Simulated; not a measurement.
ZrNH5O2BrF: several calculations on one system

**1. Relaxation**

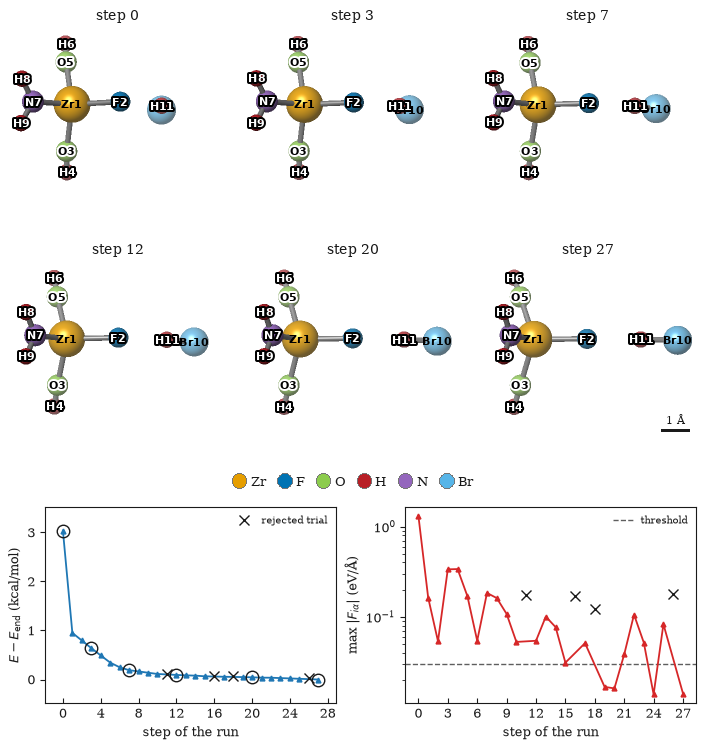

Frames of a relaxation of ZrNH$_{5}$O$_{2}$BrF, marked on the history of the run. Style: ball-and-stick. Shown at a tilt.

The run was meant to prepare an end point of a later path (reaction) calculation, from a guessed geometry; whether the relaxed structure still is that end point isn't judged here.

Theory: RHF/def2-SVP.

Input file:
```yaml
crystal:
  periodic: [false, false, false]
  atoms:
    - { symbol: Zr, position_ang: [-0.139007, -0.267306, -0.117045] }
    - { symbol: F, position_ang: [0.027155, -0.179749, 1.844133] }
    - { symbol: O, position_ang: [1.617181, -0.415926, -0.888716] }
    - { symbol: H, position_ang: [2.485136, -0.310094, -1.233298] }
    - { symbol: O, position_ang: [-1.233641, 1.206152, -0.695219] }
    - { symbol: H, position_ang: [-1.633744, 2.011155, -0.968819] }
    - { symbol: "N", position_ang: [-1.131973, -1.981718, -0.613142] }
    - { symbol: H, position_ang: [-2.129517, -2.090807, -0.677398] }
    - { symbol: H, position_ang: [-0.702266, -2.859232, -0.851149] }
    - { symbol: Br, position_ang: [1.720539, 2.686475, 1.632437] }
    - { symbol: H, position_ang: [1.095237, 1.566451, 2.389915] }
basis:
  gaussian: { orbitals: def2-SVP }
hamiltonian:
  xc: hf
relax:
  f_tol: 0.03
  max_steps: 50
```

Run as
```bash
dft run input.yaml --threads 4 --pin off --max-ram 5120MiB --backend cpu --events-out ev --progress --plain --runs-dir out
```

Q: What happens along the run?

A: The energy falls by 3.04 kcal/mol in 23 accepted moves (27 points after the start). Largest force component: 1.3 eV/Å at the start, 0.014 eV/Å at the end. The line search rejected the trial steps at points 11, 16, 18, 26 of the run, counted from 0. The forces were under the threshold at step 19 (counted from 0), but the run went on from there. Br10 moves most after the best rigid fit: 2.08 Å. By element the largest moves are Br 2.08 Å, F 0.98 Å, H 0.84 Å, O 0.63 Å, Zr 0.41 Å, N 0.30 Å. Among the contacts that change: Br10–H11 1.490 → 1.415 Å, Zr1–F2 1.970 → 1.954 Å. Among the angles between lasting bonds that change: Zr1–O3–H4 168.9° → 174.2°, Zr1–O5–H6 170.3° → 174.1°. From step 0 to 3: Br10 moves most (0.48 Å), energy −2.40 kcal/mol. From step 3 to 7: Br10 moves most (0.49 Å), energy −0.45 kcal/mol. From step 7 to 12: Br10 moves most (0.36 Å), energy −0.10 kcal/mol. From step 12 to 20: Br10 moves most (0.42 Å), energy −0.05 kcal/mol. From step 20 to 27: Br10 moves most (0.41 Å), energy −0.04 kcal/mol.

Limits of the set-up: Hartree-Fock leaves out electron correlation.

**2. Relaxation**

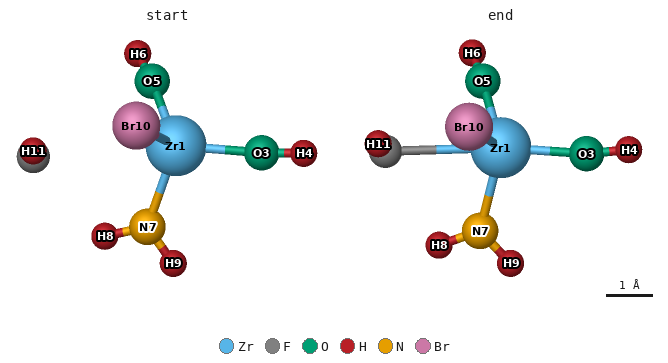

The structure of ZrNH5O2BrF before (left) and after (right) a relaxation, at one scale.

The picture is a ball-and-stick view, seen face on.

The run was meant to prepare an end point of a later path (reaction) calculation, from a guessed geometry; whether the relaxed structure still is that end point isn't judged here.

These are results of RHF/def2-SVP, not measurements.

The input:
```yaml
crystal:
  periodic: [false, false, false]
  atoms:
    - { symbol: Zr, position_ang: [0.387167, 0.173429, -0.46696] }
    - { symbol: F, position_ang: [-1.22731, 0.385252, 2.259215] }
    - { symbol: O, position_ang: [1.558872, -0.204363, -1.92458] }
    - { symbol: H, position_ang: [2.190945, -0.313145, -2.61132] }
    - { symbol: O, position_ang: [-0.989814, 1.411969, -0.96869] }
    - { symbol: H, position_ang: [-1.747629, 1.925411, -1.179628] }
    - { symbol: "N", position_ang: [-0.376428, -1.623194, 0.06982] }
    - { symbol: H, position_ang: [-1.120947, -1.754757, 0.733058] }
    - { symbol: H, position_ang: [-0.107931, -2.514597, -0.304759] }
    - { symbol: Br, position_ang: [1.906242, 1.198696, 1.496641] }
    - { symbol: H, position_ang: [-0.498068, 0.680699, 2.718904] }
basis:
  gaussian: { orbitals: def2-SVP }
hamiltonian:
  xc: hf
relax:
  f_tol: 0.03
  max_steps: 50
```

Launched with:
```bash
dft run input.yaml --threads 4 --pin off --max-ram 5120MiB --backend cpu --events-out ev --progress --plain --runs-dir out
```

Describe what moved and what it gained.

Over 8 accepted moves (10 points after the start) the energy falls by 8.98 kJ/mol. Largest force component: 0.5 eV/Å at the start, 0.013 eV/Å at the end. The line search rejected the trial steps at points 3, 6 of the run, counted from 0. F2 moves most after the best rigid fit: 0.42 Å. Largest moves by element: F 0.42 Å, H 0.29 Å, Zr 0.21 Å, O 0.21 Å, N 0.10 Å, Br 0.07 Å. Some distances before and after: Zr1–F2 3.175 → 2.563 Å, Zr1–H11 3.345 → 2.904 Å, Zr1–Br10 2.686 → 2.667 Å, Zr1–N7 2.025 → 2.037 Å. New bonds form, among them: Zr1–F2 (3.18 → 2.56 Å). Among the angles between lasting bonds that change: N7–Zr1–Br10 111.0° → 116.1°, O3–Zr1–Br10 106.7° → 102.3°, O3–Zr1–N7 105.0° → 100.7°.

Limits of the set-up: the start holds two separate molecules, 2.6 Å apart at their closest, whose relative position is a soft coordinate and is computed without a dispersion correction; Hartree-Fock leaves out electron correlation.

**3. Path**

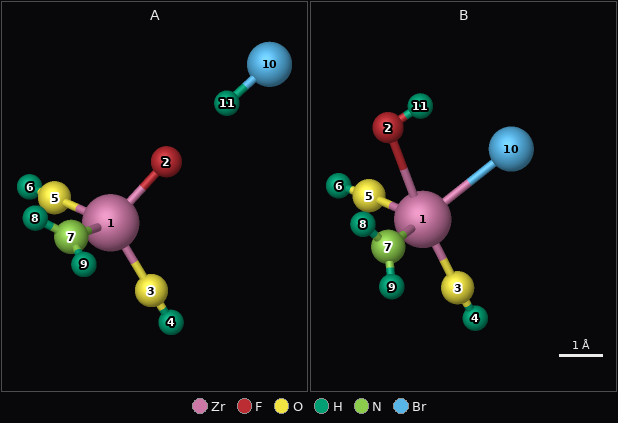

The two relaxed end points of a path for ZrNH5O2BrF. The picture is a ball-and-stick view, seen from a free direction.

Level of theory: RHF/def2-SVP.

Settings: 5 movable images; climbing image; force threshold 0.05 eV/Å; iteration limit 60.

Start:
```xyz
11

Zr   -0.1072   -0.1792   -0.5149
F     0.4174    0.5133    1.2356
O     1.5047   -0.5080   -1.5108
H     2.2890   -0.5777   -2.0238
O    -1.3173    1.0935   -1.2987
H    -1.8307    1.7621   -1.7140
N    -1.0964   -1.9526   -0.2883
H    -2.0901   -2.0650   -0.1793
H    -0.6770   -2.8669   -0.2839
Br    1.7278    2.5205    3.6670
H     1.1549    1.6254    2.7329
```

End:
```xyz
11

Zr    0.3418    0.1108   -0.2645
F    -1.1140    0.6955    1.7628
O     1.5954   -0.4722   -1.5805
H     2.2309   -0.6086   -2.2592
O    -0.7760    1.4433   -1.0822
H    -1.4205    1.9995   -1.4793
N    -0.5832   -1.6483    0.1829
H    -1.3758   -1.7673    0.7890
H    -0.3507   -2.5349   -0.2297
Br    1.9321    1.1166    1.6257
H    -0.5049    1.0311    2.3566
```

Q: Predict the minimum-energy path and its barrier.

A: The highest point, image 3, lies 0.70 eV above the start and 0.76 eV above the end; the end is at −0.06 eV relative to the start. Breaking: Br10–H11 (1.41 → 1.67 at the top → 2.55 Å). Forming: F2–H11 (2.01 → 1.15 at the top → 0.91 Å), Zr1–Br10 (5.31 → 3.23 at the top → 2.67 Å). The band converged in 22 iterations. The largest component of the band force went from 14 to 0.033 eV/Å. The climbing image converged on the top of the path. Its vibrational analysis gives one imaginary mode (996i cm⁻¹), as a transition state must have.

Energies of the converged images:

| image | path (Å) | E (eV) |
| --- | --- | --- |
| 0 | 0.00 | 0.000 |
| 1 | 1.24 | 0.004 |
| 2 | 2.49 | 0.030 |
| 3 | 3.73 | 0.696 |
| 4 | 4.80 | 0.309 |
| 5 | 5.85 | 0.070 |
| 6 | 6.90 | -0.062 |

The geometry at the top of the path:

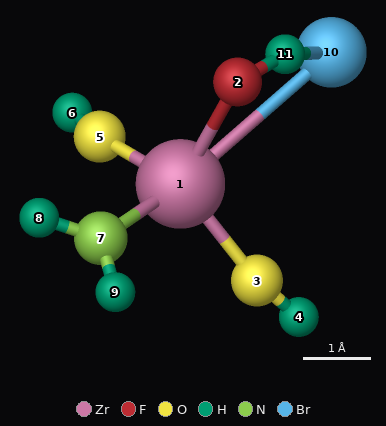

Limits of the set-up: Hartree-Fock leaves out electron correlation.

Cost: 3.8 min on 4 threads of Arm Neoverse V1, with other jobs on the host, peak memory 0.45 GiB.
